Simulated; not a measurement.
Single-point calculation, with input and output: YbSn

System: YbSn (P4/mmm, 2 atoms in the cell).
Method: DFT, PBE, plane waves, PAW.

The structure was built on a prototype by a generator; it need not be a known phase.

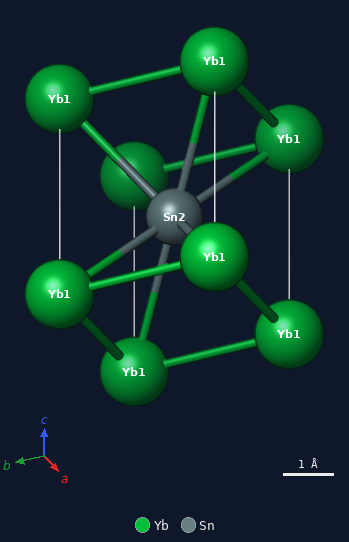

The structure (ball-and-stick view of the cell of the calculation, seen at an oblique angle; atoms are numbered from 1 in the order of the input). An atom can appear more than once, as a periodic image. Near neighbours in the periodic cell (some may lie outside the picture): Yb has 8 Sn at 3.33 Å and 4 Yb at 3.46 Å; Sn has 4 Sn at 3.46 Å and 8 Yb at 3.33 Å.

**The input**
```yaml
crystal:
  lattice:
    - [3.4564176509, 0.0, 0.0]
    - [0.0, 3.4564176509, 0.0]
    - [0.0, 0.0, 4.5303759923]
  atoms:
    - { symbol: Yb, position: [0.0, 0.0, 0.0], spin: 2.0 }
    - { symbol: Sn, position: [0.5, 0.5, 0.5] }
basis:
  ecutwfc: 420
  ecutrho_ratio: 4
kpoints:
  mp_grid: { grid: [8, 8, 6] }
hamiltonian:
  xc: pbe
scf:
  occupations: { method: gaussian, width: 0.05 }
  max_iter: 50
output:
  forces: true
  stress: true
```

Run on 4 threads of Arm Neoverse V1, 24 GiB of memory available, shared host.

Launch command:
```bash
dft run input.yaml --threads 4 --pin off --max-ram 6144MiB --backend cpu --events-out ev --progress --plain --runs-dir out
```

**The program's output**
```
Error: inconsistent input (magnetization.spin_polarized): false but per-atom `spin:`, `per_species`, `initial_magnetization`, `magnetic_field`, or `spin_locking` is set
```

**Outcome**

```json
{"quantity": "outcome", "value": "refused by the program"}
{"quantity": "space group (tolerance 0.01 Å)", "value": "P4/mmm (123)"}
```

**Diagnosis**

The input was spoiled on purpose: a moment without spin polarisation (`magnetization` and `crystal.atoms[0].spin`). The program refused the input: “inconsistent input (magnetization.spin_polarized): false but per-atom `spin:`, `per_species`, `initial_magnetization`, `magnetic_field`, or `spin_locking` is set”

Run time: the run behind this (2 atoms in its input) lasted 0.03 s of wall time on 4 threads of Arm Neoverse V1. The machine was shared with other jobs. The program was a development build.
